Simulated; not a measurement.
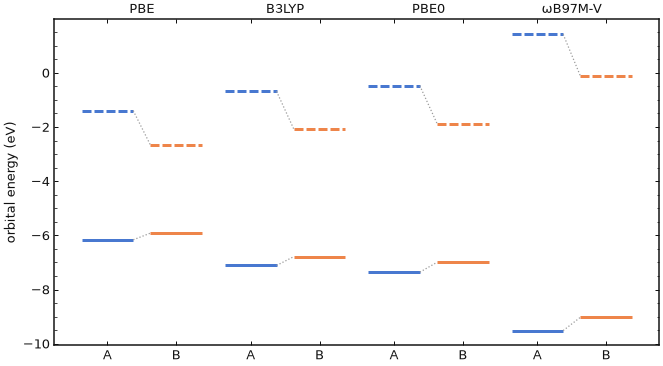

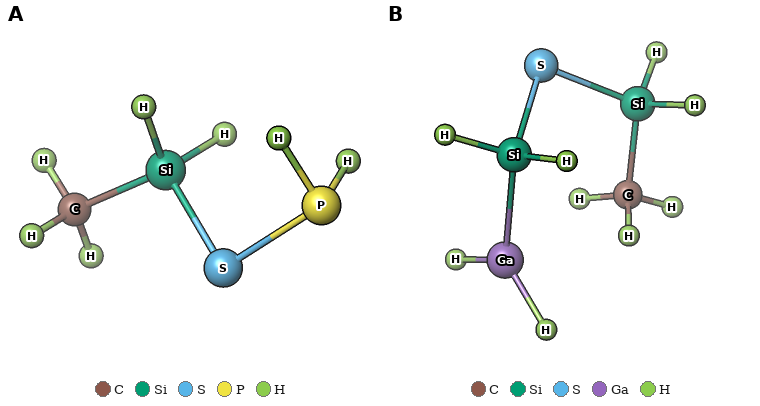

One change: A, CH₇PSSi (SMILES C[SiH2]SP), becomes B, CH₉GaSSi₂ (SMILES C[SiH2]S[SiH2][GaH2]). PH₂ on S is replaced by GaSiH₄ (bound through Si). HOMO (solid) and LUMO (dashed) computed in def2-TZVPP at PBE0-D4/def2-TZVP geometries, both minima by their frequencies, gas phase. Empty levels above zero depend strongly on the basis.

What does the change do to HOMO and LUMO?

PBE: the HOMO rises by 0.25 eV, the LUMO falls by 1.27 eV, and the separation goes from 4.77 to 3.25 eV. B3LYP: the HOMO rises by 0.33 eV, the LUMO falls by 1.39 eV, and the separation goes from 6.43 to 4.71 eV. PBE0: the HOMO rises by 0.36 eV, the LUMO falls by 1.40 eV, and the separation goes from 6.88 to 5.12 eV. ωB97M-V: the HOMO rises by 0.49 eV, the LUMO falls by 1.54 eV, and the separation goes from 10.94 to 8.91 eV.

Do the functionals agree on the effect?

They agree on the direction for both levels; the HOMO shift lies between 0.25 and 0.49 eV and the LUMO shift between −1.54 and −1.27 eV, while the separations themselves differ by up to 6.2 eV between functionals.

Note: one conformer of each flexible molecule.
